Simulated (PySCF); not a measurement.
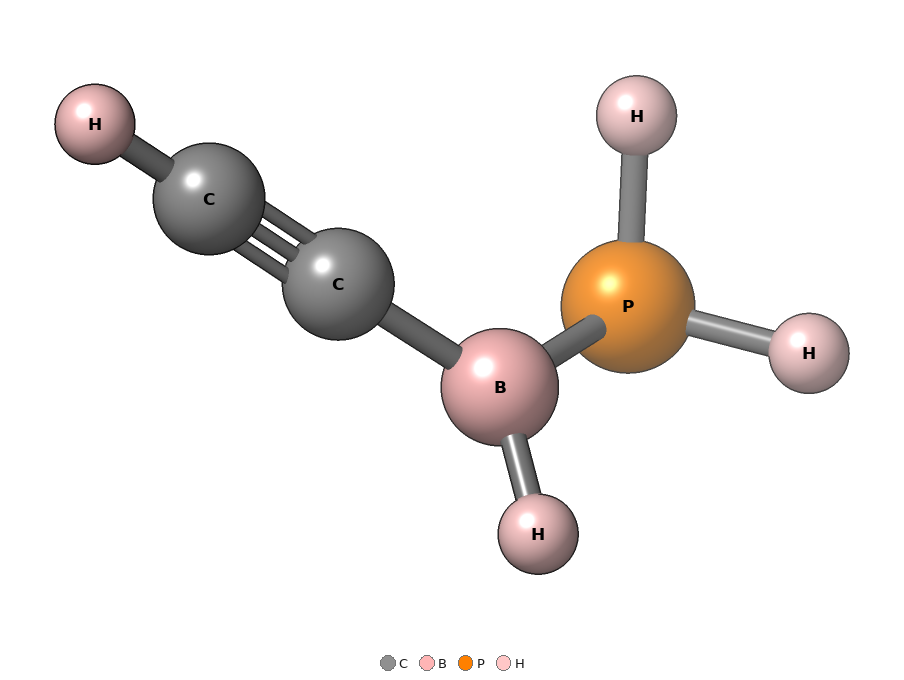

Orthographic view. Distant atoms are faded towards the background colour. The computed structure is the end point of a PBE0-D3(BJ)/def2-SVP optimisation. No frequency run is at hand to confirm it as a minimum.

### Give the standard InChI.

InChI=1S/C2H4BP/c1-2-3-4/h1,3H,4H2

Cost: the PBE0-D3(BJ)/def2-SVP geometry optimisation behind this (8 atoms in its input) needed 12 s (wall time) on one thread of Arm Neoverse V1, with a peak memory of 0.33 GiB. The host was shared with other jobs.
